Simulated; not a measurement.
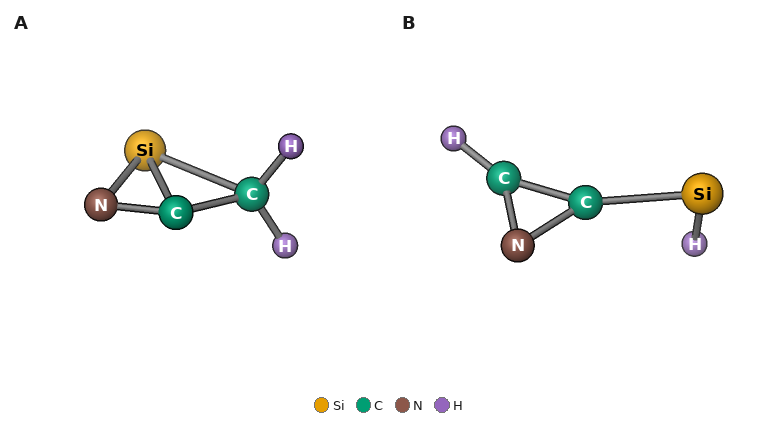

2 stationary structures of one formula. State: charge +1, singlet. Geometries: PBE0-D4/def2-TZVP. Electronic energies: RHF-CCSD(T) (frozen core)/def2-TZVPP, without zero-point energy. No frequency run is at hand to confirm each as a minimum.

**Which is lowest in energy, and by how much?**

A is lowest (Cs); B lies 239.5 kJ/mol above it (C1).

Give E(B) − E(A) in kJ/mol at these levels too: PBE0-D4/def2-TZVPP; r2SCAN-D4/def2-TZVPP; PBE-D4/def2-TZVPP; RHF-CCSD(T) (frozen core)/def2-TZVPP; PBE0-D4/def2-TZVP; B3LYP-D4/def2-TZVPP; ωB97M-V/def2-TZVPP.

```
                               level  E(B) − E(A) (kJ/mol)
                  PBE0-D4/def2-TZVPP                +231.8
                r2SCAN-D4/def2-TZVPP                +235.3
                   PBE-D4/def2-TZVPP                +233.7
RHF-CCSD(T) (frozen core)/def2-TZVPP                +239.5
                   PBE0-D4/def2-TZVP                +231.1
                 B3LYP-D4/def2-TZVPP                +226.4
                  ωB97M-V/def2-TZVPP                +235.7
```

Cost: 14 timed runs behind this (inputs of 6 atoms) took 1.5 to 23 s of wall time each (median 3.1 s), on 2 threads of Arm Neoverse V2. For example: PBE-D4/def2-TZVPP (2 runs), 1.5 to 1.6 s each; PBE0-D4/def2-TZVP (2 runs), 20 to 23 s each. This isn't a like-for-like benchmark. The hosts were shared, so the times are rough. The program was a development build.
